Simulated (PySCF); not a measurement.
**C5H3FN2O (SMILES O=Cc1cc(F)ncn1): density, localisation and related maps**

| atom | x (Å) | y (Å) | z (Å) |
| --- | --- | --- | --- |
| O | 2.6259 | 1.3466 | 0.0684 |
| C | 2.1288 | 0.2700 | 0.2458 |
| C | 0.6760 | -0.0128 | 0.0993 |
| C | -0.2219 | 0.9876 | -0.2624 |
| C | -1.5458 | 0.5737 | -0.3595 |
| F | -2.4893 | 1.4458 | -0.6978 |
| N | -1.9404 | -0.6583 | -0.1333 |
| C | -0.9983 | -1.5257 | 0.2040 |
| N | 0.2836 | -1.2660 | 0.3308 |
| H | 2.7094 | -0.6211 | 0.5377 |
| H | 0.0947 | 2.0000 | -0.4496 |
| H | -1.3214 | -2.5405 | 0.3905 |

Geometry: GFN2-xTB.

Theory: PySCF 2.14.0, WP04/pcSseg-1, SCF density, in a dichloromethane solvent model, non-relativistic.

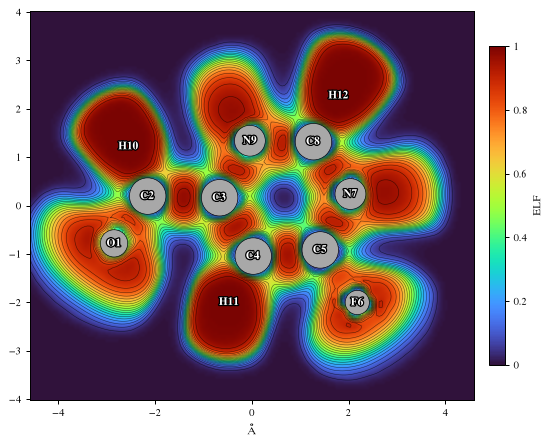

Figure 1. ELF on the molecular plane. Grey discs cover the atomic cores.

**Read the bonding off the picture.**

Atoms in the plane: O, C, F, N and H.
C–O (1.20 Å): the ELF peaks at about 0.85 between the atoms; a short, multiple covalent bond.
C–N (1.31 Å): the ELF peaks at about 0.90 between the atoms, as expected for localised, covalent bonding.
C–F (1.33 Å): the ELF peaks at about 0.85 between the atoms: a shared but strongly polarised pair.
C–C (1.39 Å): the ELF peaks at about 0.95 between the atoms (localised, covalent bonding).
C–H (1.08 Å): the ELF climbs to about 1 towards the hydrogen, as it does in any bond to H (an ordinary covalent bond to hydrogen).
The ELF also peaks beside F6, O1, N7 and N9, away from the bonds: lone-pair regions.

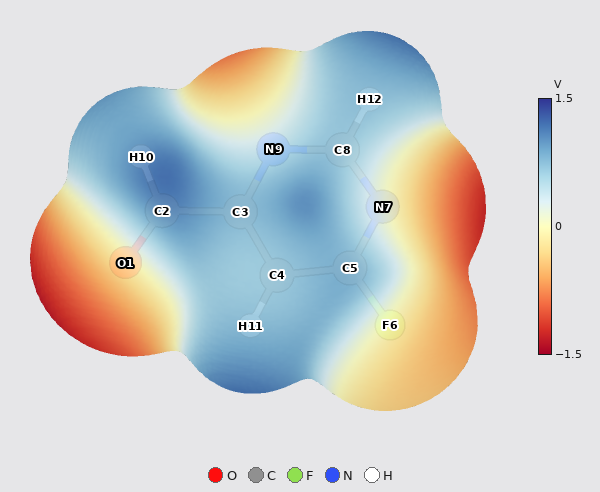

Figure 2. The electrostatic potential painted on the density surface at 0.001 e/bohr³, seen at a tilt; the colour scale runs from red (negative) to blue (positive).

**Describe the electrostatic potential map.**

The most negative region (about −1.3 V) lies over O1, the most positive (about +1.2 V) over C2, H11 and H12. O1 is a likely acceptor of a hydrogen bond.

**What dipole moment does the calculation give?**

Its dipole moment is 1.26 D.

Run time: the WP04/pcSseg-1 NMR shielding run behind this (12 atoms in its input) took 26 s (wall time) on one thread of Intel Xeon Platinum 8488C, with a peak memory of 0.86 GiB. The host was shared with other jobs.
